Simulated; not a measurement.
```xyz
6
charge 1, multiplicity 1
C     0.6350   -0.2920   -0.2653
Si    2.0098   -1.1561   -0.4574
S    -0.8149    0.2344    0.3221
H     3.0733   -0.9688   -1.4683
H    -1.6357   -0.8480    0.4166
H    -0.6756    0.4009    1.6664
```

Describe the molecule in this file.

It has 6 atoms: 1 carbon, 3 hydrogen, 1 sulfur and 1 silicon (CH3SSi(+)). Coordination, clear cases only: 1 Si bent; 1 S trigonal pyramidal.

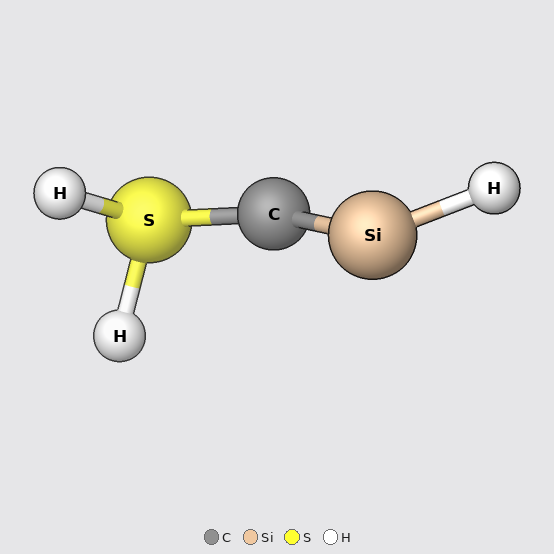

(Drawn from a calculation with the program.)

Timing: the B3LYP-D4/def2-TZVPP run behind this (6 atoms in its input) took 1.5 s on 2 threads of Arm Neoverse V2. The host was shared, so the time is rough. The program was a development build.
